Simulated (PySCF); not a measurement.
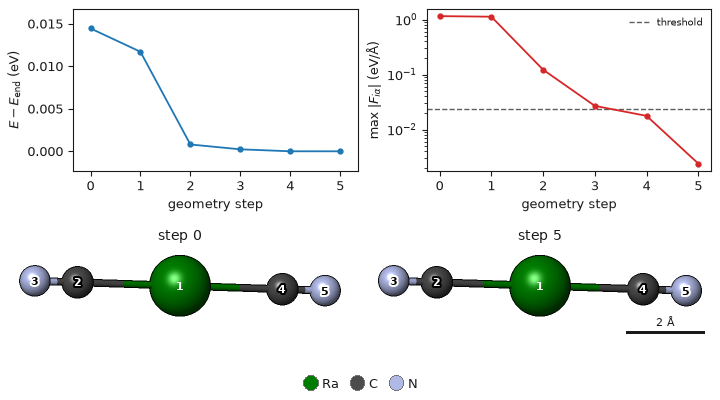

First and last geometry of a relaxation of RaC$_{2}$N$_{2}$, with the history of the run. The picture is a ball-and-stick view, seen at a tilt.

Level of theory: RKS TPSS, Ra CRENBL with ECP78, C def2-SVP, N def2-SVP; non-relativistic Hamiltonian with scalar-relativistic core potentials; density fitting in PySCF 2.14.0. (symmetry kept (D∞h))

**What do the curves and the structures tell?**

It converged. The energy falls by 0.014 eV in 5 geometry steps. The largest force component goes from 1.2 to 0.0024 eV/Å. The largest moves after the best rigid fit, 0.031 Å, are those of N3 and N5. Largest moves by element: N 0.031 Å, C 0.021 Å. Ra stays in place. Among the contacts that change: Ra1–C2 2.803 → 2.823 Å, C2–N3 1.170 → 1.180 Å. Cost: 15 s on 2 threads of Arm Neoverse V1, on a shared host, peak memory 0.56 GiB.

```
step  E − E(0), eV  largest force component, eV/Å
   0        0.0000                         1.1544
   1       -0.0027                         1.1268
   2       -0.0137                         0.1225
   3       -0.0142                         0.0269
   4       -0.0145                         0.0177
   5       -0.0145                         0.0024
```
